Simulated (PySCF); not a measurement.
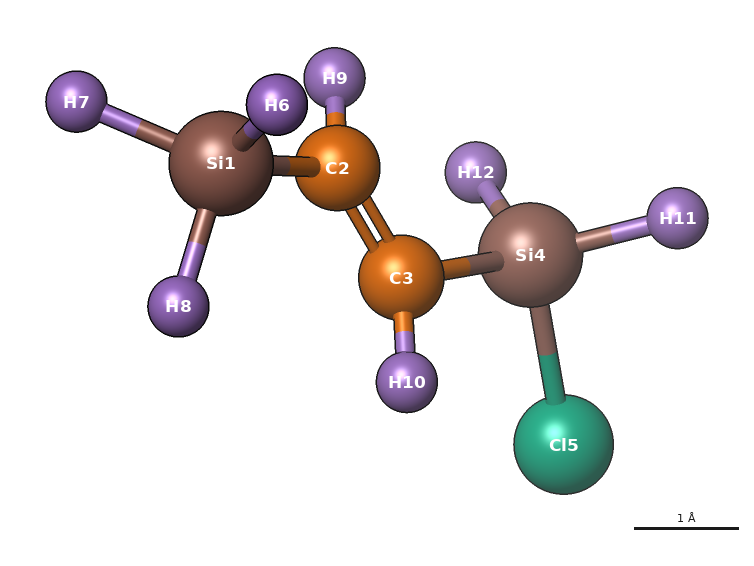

Geometry: a frame of a GFN2-xTB molecular-dynamics simulation, not a minimum.

Give these bond angles: C2–Si1–H6, C2–Si1–H7, C2–Si1–H8, Si1–C2–C3, Si1–C2–H9, C3–C2–H9, C2–C3–Si4, C2–C3–H10, Si4–C3–H10, C3–Si4–Cl5, C3–Si4–H11, C3–Si4–H12, Cl5–Si4–H11, Cl5–Si4–H12.

```json
{"angle": "C2–Si1–H6", "degrees": "116.2"}
{"angle": "C2–Si1–H7", "degrees": "118.5"}
{"angle": "C2–Si1–H8", "degrees": "108.6"}
{"angle": "Si1–C2–C3", "degrees": "127.7"}
{"angle": "Si1–C2–H9", "degrees": "115.7"}
{"angle": "C3–C2–H9", "degrees": "115.2"}
{"angle": "C2–C3–Si4", "degrees": "120.5"}
{"angle": "C2–C3–H10", "degrees": "125.0"}
{"angle": "Si4–C3–H10", "degrees": "112.8"}
{"angle": "C3–Si4–Cl5", "degrees": "108.6"}
{"angle": "C3–Si4–H11", "degrees": "117.2"}
{"angle": "C3–Si4–H12", "degrees": "112.1"}
{"angle": "Cl5–Si4–H11", "degrees": "99.8"}
{"angle": "Cl5–Si4–H12", "degrees": "103.5"}
```

The PBE0/pcSseg-1 NMR shielding run behind this (12 atoms in its input) took 26 s on one thread (processor not recorded).
